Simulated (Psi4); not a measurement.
**SCAN/6-311+G(d,p) (density fitting with cc-pvtz-jkfit, sweep point 4) run of S2F2 (Difluorodisulfane)**

Aim: the vertical singlet–triplet gap of S2F2 (Difluorodisulfane) at SCAN/6-311+G** (density fitting with cc-pvtz-jkfit, sweep point 4), from 2 runs. 

The results are computed with Psi4 1.11.

4 further runs of the same task are left out: 4 that didn't finish.

**1. The molecule**

S2F2 has 4 atoms, charge 0, and is taken as a singlet. As SMILES, `FSSF`. Geometry: relaxed at PBE0-D4/def2-TZVP.

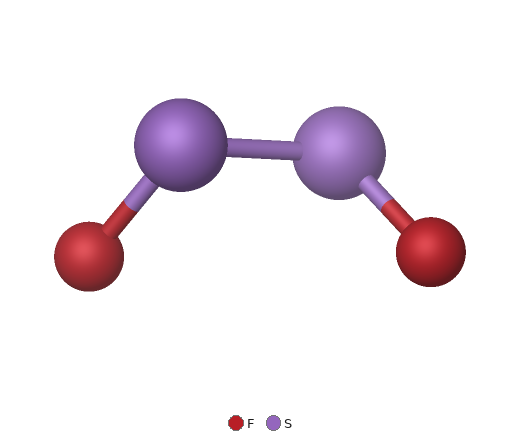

The structure, seen from a chosen angle (fluorine red, sulfur purple).

**2. The energy at SCAN/6-311+G(d,p) (density fitting with cc-pvtz-jkfit, sweep point 4)**

calc.in

```
memory 1.6 GB

molecule geom {
  F     -1.783750    -0.199930    -0.621590
  S     -0.467670     0.764150    -0.632370
  S      1.044990    -0.276390    -0.184720
  F      1.206410    -0.287820     1.438680
  symmetry c1
}

set globals {
  basis 6-311+G**
  puream true
  scf_type df
  dft_radial_points 99
  dft_spherical_points 590
  df_basis_scf cc-pvtz-jkfit
}

e_tot, wfn = energy('scan', return_wfn=True)
print_variables()
```

Command:

```console
$ psi4 -i calc.in -o calc.out -n 1
```

calc.out:

```text
[...]
  Running in c1 symmetry.
[...]
  Nuclear repulsion =  230.128319113788450
[...]
  Multiplicity = 1
[...]
  Nalpha       = 25
  Nbeta        = 25
[...]
    Number of basis functions: 104
[...]
   @DF-RKS iter   1:  -996.02639875736111    4.37592e-02   6.14616e-03 DIIS/ADIIS
[...]
   @DF-RKS iter   8:  -996.11249597162225   -4.57819e-08   7.14803e-07 DIIS
[...]
    Orbital Energies [Eh]
    ---------------------
    Doubly Occupied:
       1A    -88.639017     2A    -88.639002     3A    -24.514797
       4A    -24.514772     5A     -7.973118     6A     -7.972964
       7A     -5.922349     8A     -5.922108     9A     -5.915329
      10A     -5.914681    11A     -5.907844    12A     -5.907831
      13A     -1.198785    14A     -1.194485    15A     -0.840209
      16A     -0.647722    17A     -0.529910    18A     -0.473029
      19A     -0.463709    20A     -0.431745    21A     -0.430480
      22A     -0.409301    23A     -0.341876    24A     -0.289865
      25A     -0.282713
[...]
  @DF-RKS Final Energy:  -996.11249597162225
   => Energetics <=
    Nuclear Repulsion Energy =            230.1283191137884501
    One-Electron Energy =               -1835.8507335164902088
    Two-Electron Energy =                 682.0037909610974793
    DFT Exchange-Correlation Energy =     -72.3938725300179442
    Empirical Dispersion Energy =           0.0000000000000000
    VV10 Nonlocal Energy =                  0.0000000000000000
    Total Energy =                       -996.1124959716222520
[...]
 Multipole Moments:
 ------------------------------------------------------------------------------------
     Multipole            Electronic (a.u.)      Nuclear  (a.u.)        Total (a.u.)
 ------------------------------------------------------------------------------------
 L = 1.  Multiply by 2.5417464519 to convert [e a0] to [Debye]
 Dipole X            :         -0.3464550            0.6946095            0.3481545
 Dipole Y            :         -0.2929615            0.5868381            0.2938766
 Dipole Z            :          0.4907430           -0.9830746           -0.4923315
 Magnitude           :                                                    0.6707946
[...]
```

It took 20 s on 1 thread of Intel Xeon at 2.70GHz, shared host; peak memory 0.84 GiB.

**3. The triplet, same level**

input.inp

```
memory 1600 mb

molecule system {
  0 3
  F     -1.783750    -0.199930    -0.621590
  S     -0.467670     0.764150    -0.632370
  S      1.044990    -0.276390    -0.184720
  F      1.206410    -0.287820     1.438680
  units angstrom
  symmetry c1
}

set basis 6-311+G**
set reference uks
set puream true
set scf_type df
set dft_radial_points 99
set dft_spherical_points 590
set df_basis_scf cc-pvtz-jkfit
set maxiter 100

result, w = energy("scan", return_wfn=True)
```

Command:

```console
$ psi4 -i input.inp -o input.out -n 1
```

input.out:

```text
[...]
  Running in c1 symmetry.
[...]
  Nuclear repulsion =  230.128319113788450
[...]
  Multiplicity = 3
[...]
  Nalpha       = 26
  Nbeta        = 24
[...]
    Number of basis functions: 104
[...]
   @DF-UKS iter   1:  -995.86960812199686    2.00550e-01   6.25598e-03 DIIS/ADIIS
[...]
   @DF-UKS iter  11:  -995.96290017126546   -2.33934e-07   9.64832e-07 DIIS
[...]
   @S^2 Observed:                2.010349580E+00
[...]
    Orbital Energies [Eh]
    ---------------------
    Alpha Occupied:
       1A    -88.642782     2A    -88.642776     3A    -24.515142
       4A    -24.515128     5A     -7.975997     6A     -7.975848
       7A     -5.924295     8A     -5.923889     9A     -5.917980
      10A     -5.917788    11A     -5.916207    12A     -5.915915
      13A     -1.206991    14A     -1.202450    15A     -0.859719
      16A     -0.667030    17A     -0.542417    18A     -0.487233
      19A     -0.475428    20A     -0.447841    21A     -0.442237
      22A     -0.417497    23A     -0.352459    24A     -0.317139
      25A     -0.307243    26A     -0.135747
    Alpha Virtual:
[...]
  @DF-UKS Final Energy:  -995.96290017126546
   => Energetics <=
    Nuclear Repulsion Energy =            230.1283191137884501
    One-Electron Energy =               -1835.6210366952216191
    Two-Electron Energy =                 681.9347485872820016
    DFT Exchange-Correlation Energy =     -72.4049311771142641
    Empirical Dispersion Energy =           0.0000000000000000
    VV10 Nonlocal Energy =                  0.0000000000000000
    Total Energy =                       -995.9629001712654599
[...]
 Multipole Moments:
 ------------------------------------------------------------------------------------
     Multipole            Electronic (a.u.)      Nuclear  (a.u.)        Total (a.u.)
 ------------------------------------------------------------------------------------
 L = 1.  Multiply by 2.5417464519 to convert [e a0] to [Debye]
 Dipole X            :         -0.4193476            0.6946095            0.2752619
 Dipole Y            :         -0.3542723            0.5868381            0.2325658
 Dipole Z            :          0.5935177           -0.9830746           -0.3895569
 Magnitude           :                                                    0.5306699
[...]
```

It took 44 s on 1 thread of Intel Xeon at 2.70GHz, shared host; peak memory 0.84 GiB.

**4. What came out**

At SCAN/6-311+G** (density fitting with cc-pvtz-jkfit, sweep point 4):

| quantity | value |
| --- | --- |
| singlet: total energy | -996.11250 Eh |
| singlet: dipole moment | 1.70 D |
| singlet: HOMO energy | -7.69 eV |
| singlet: LUMO energy | -2.72 eV |
| singlet: HOMO–LUMO gap | 4.97 eV |
| triplet: total energy | -995.96290 Eh |
| triplet: dipole moment | 1.35 D |
| triplet: HOMO energy (highest over α and β) | -3.69 eV |
| triplet: ⟨S²⟩ | 2.010 |
| vertical energy of the triplet above the singlet | 4.071 eV |

What this shows: At this shape the triplet lies 4.07 eV (393 kJ/mol) above the singlet.
